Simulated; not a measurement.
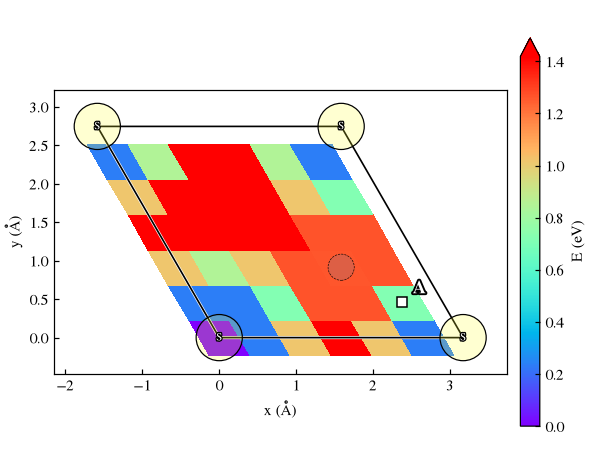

N on a two-dimensional sheet of WS₂ of the 1T type (12 atoms of substrate and one adsorbate in a 2 × 2 cell). N is moved over the surface cell; relaxed at each place: the height of the adsorbate's atoms; substrate rigid; the origin of the map has the adsorbate above S5. Places are given modulo a cell vector. The map is drawn in real space over the plane of the surface. The grid has 6 × 6 points; 10 points were computed and 26 follow by symmetry. Places are given in fractions of the 1 × 1 surface cell. Energies are in eV, from the lowest grid point. Energies and slopes of some neighbouring points disagree (a jump in structure or state, or too coarse a mesh). At some places the adsorbate sinks to or below the level of the top layer. The magnetic moment jumps between some neighbouring points. Computed with DFT PBE+D3(BJ), scalar-relativistic, plane waves, PAW. Settings: cutoff 420 eV, k-mesh 6×6×1, gaussian smearing 0.1 eV, spin-polarised.

The picture shows one coloured cell a grid point, labelled circles for the atoms of the top layer and small ones for the second layer, the outline of one cell of the plane, one colour for all values above the top of the scale, the point A.

Is A at rest? If not, where is it pushed?

Answer. A, at (5/6, 1/6) of the cell vectors, is not a stationary point. The computed force is 1.5 eV/Å in the plane, pointing down and right in the picture (components 1.3 and −0.8 eV/Å).

PAW datasets: the set soft_1.

Time and hardware: a run of the calculation behind this (13 atoms in its input) needed 32 min of wall time on 4 threads of Arm Neoverse V1. The command was `dft run input.yaml --threads 4 --pin off --max-ram 12288MiB --backend cpu --events-out ev --progress --plain --runs-dir out`. The host was shared with other jobs. The program was a development build.
